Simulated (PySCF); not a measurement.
C₄H₃BrS: excited-state calculation

System: C₄H₃BrS (3-bromothiophene), SMILES Brc1ccsc1.
Method: TDDFT PBE0/def2-SVPD, vertical, gas phase, core orbitals frozen in the response (PySCF 2.14.0).

The geometry comes from this level: GFN2-xTB.

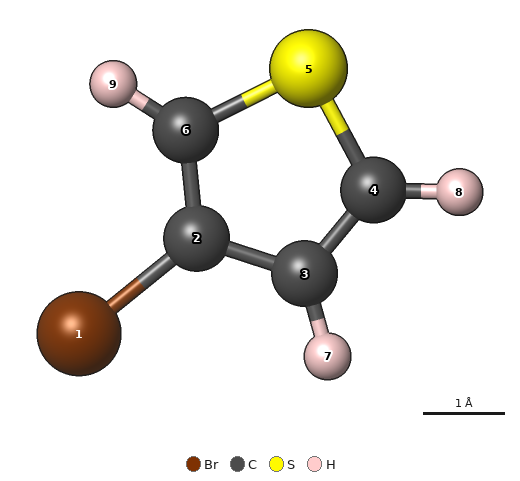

Figure 1. The structure as given in the input (ball-and-stick view, seen on its broad side; atoms are numbered from 1 in the order of the input).

Results in brief:

- outcome: converged
- total energy: −3125.409213 hartree
- HOMO: −7.02 eV
- LUMO: −0.84 eV
- dipole moment: 1.31 D
- mean polarisability: 84.01 a.u.
- lowest singlet excitation: 5.25 eV
- hardware: 1 CPU thread, shared host
- wall time: 24 s
- peak memory: 0.72 GiB

Remarks:

Spin–orbit coupling is left out, which matters for the heavy atoms.

Input file:
```
{"job": {"kind": "uv", "xc": "PBE0", "basis": "def2-SVPD", "nstates": 6, "ntriplets": 2}, "charge": 0, "multiplicity": 1}
Br     2.397264    -1.325949    -0.395748
C      0.833473    -0.300002    -0.112624
C     -0.465239    -0.862585    -0.120222
C     -1.414596     0.076998     0.108086
S     -0.743823     1.644975     0.332835
C      0.847659     1.038591     0.118379
H     -0.658200    -1.905756    -0.288736
H     -2.476577    -0.053845     0.159341
H      1.693600     1.693566     0.173511
```

The first line tells a small driver script what to run in PySCF; the rest is the geometry in Å.

Command:
```bash
OMP_NUM_THREADS=1 python <driver script> task.json out
```

The program's output:
```
coarse grid: 41784 points
cycle   1  E = -3125.3907940694  dE = -5.593e-03  |g| = 2.722e-01  |ddm| = 6.541e+00
cycle   2  E = -3125.3862187846  dE =  4.575e-03  |g| = 2.967e-01  |ddm| = 1.185e+00
cycle   3  E = -3125.4081306757  dE = -2.191e-02  |g| = 5.984e-02  |ddm| = 7.001e-01
cycle   4  E = -3125.4089439160  dE = -8.132e-04  |g| = 3.057e-02  |ddm| = 1.978e-01
cycle   5  E = -3125.4091886550  dE = -2.447e-04  |g| = 7.920e-03  |ddm| = 7.694e-02
cycle   6  E = -3125.4092038156  dE = -1.516e-05  |g| = 1.314e-03  |ddm| = 2.127e-02
cycle   7  E = -3125.4092042020  dE = -3.864e-07  |g| = 5.066e-04  |ddm| = 3.293e-03
final grid: 85768 points
cycle   8  E = -3125.4092123753  dE =  1.166e-07  |g| = 8.700e-04  |ddm| = 7.936e-03
cycle   9  E = -3125.4092118860  dE =  4.893e-07  |g| = 1.589e-03  |ddm| = 3.873e-03
cycle  10  E = -3125.4092125758  dE = -6.898e-07  |g| = 1.250e-04  |ddm| = 2.656e-03
cycle  11  E = -3125.4092125801  dE = -4.283e-09  |g| = 8.349e-06  |ddm| = 2.723e-04
cycle  12  E = -3125.4092125801  dE = -2.456e-11  |g| = 3.395e-06  |ddm| = 2.578e-05
```

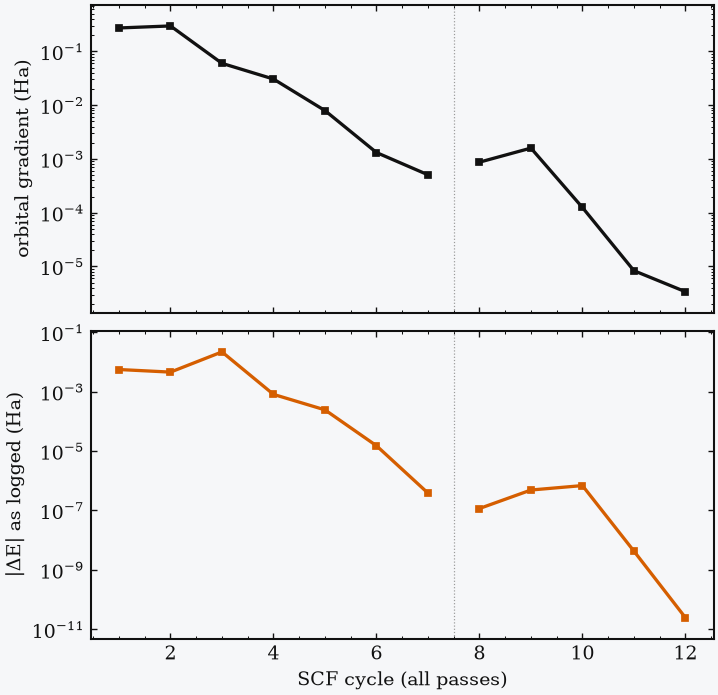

Figure 2. Convergence of the self-consistent field: orbital gradient and size of the energy change against the SCF cycle. The dotted line marks the change from a coarse to the final integration grid. The first 7 cycles use a coarse grid, the final grid takes over at cycle 8, and the field converges after 12 cycles in all.

```
converged SCF energy = -3125.4092125801

Static polarisability (au): isotropic 84.013, principal 55.716 81.225 115.098

Singlet excitations
state   eV       nm        f      main configurations
  1   5.2526    236.0   0.00004   H->L+1 0.98
  2   5.4341    228.2   0.07735   H->L 0.89
  3   5.9109    209.8   0.00019   H-1->L+1 0.96
  4   5.9419    208.7   0.06552   H-1->L 0.83
  5   6.1297    202.3   0.00008   H->L+2 0.95
  6   6.4199    193.1   0.00155   H-2->L 0.98

Triplet excitations (Tamm-Dancoff, eV): 3.7486 4.4644
```

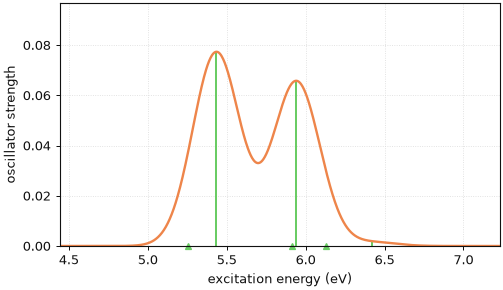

Figure 3. Computed excitations as sticks (degenerate states added up, dark ones marked on the axis), with a Gaussian envelope of 0.35 eV full width at half maximum, scaled to the tallest. Of the 6 states the lowest lies at 5.25 eV (f = 0.000); the strongest line is at 5.43 eV, or 228 nm (f = 0.077).

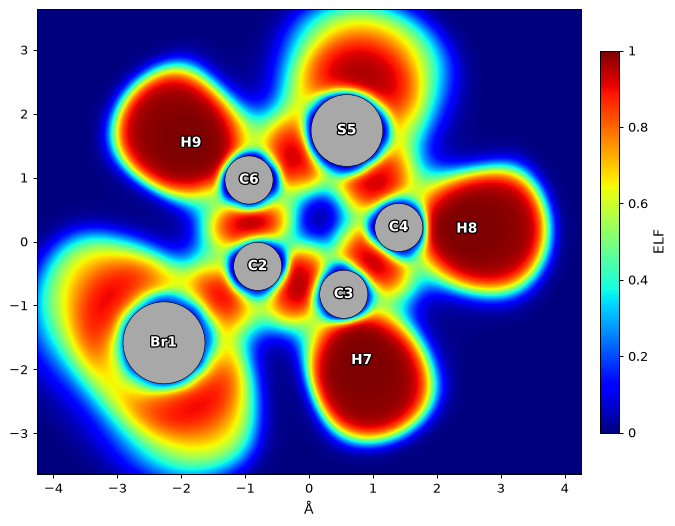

Figure 4. Electron localisation function on the molecular plane. Grey discs, where drawn, cover atomic cores. C–C (1.36 Å): the ELF peaks at about 0.95 between the atoms (a double or triple bond). C–S (1.72 Å): the ELF peaks at about 0.90 between the atoms (localised, shared-pair bonding). C–C (1.42 Å): the ELF peaks at about 0.95 between the atoms, as expected for localised, shared-pair bonding.

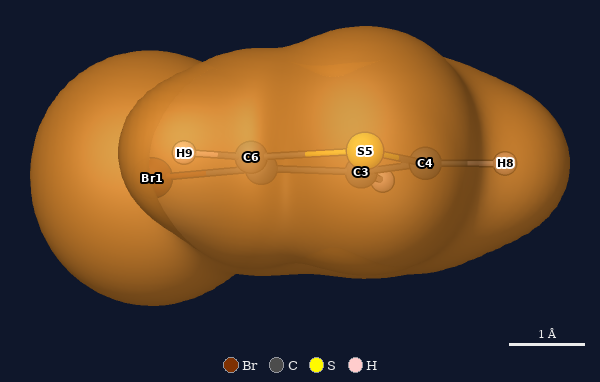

Figure 5. Isosurface of the electron density at 0.05 e/Å³ (orange), seen from the side. At this value the surface is in one piece. On the grid the lowest density along these lines, outside the cores, is 2.2 e/Å³ (C–C, 1.36 Å), 1.5 e/Å³ (C–S, 1.72 Å), 1.1 e/Å³ (C–Br, 1.89 Å) and 1.9 e/Å³ (C–H, 1.07 Å).

Hardware: one thread of Arm Neoverse V1. The machine was shared with other jobs.
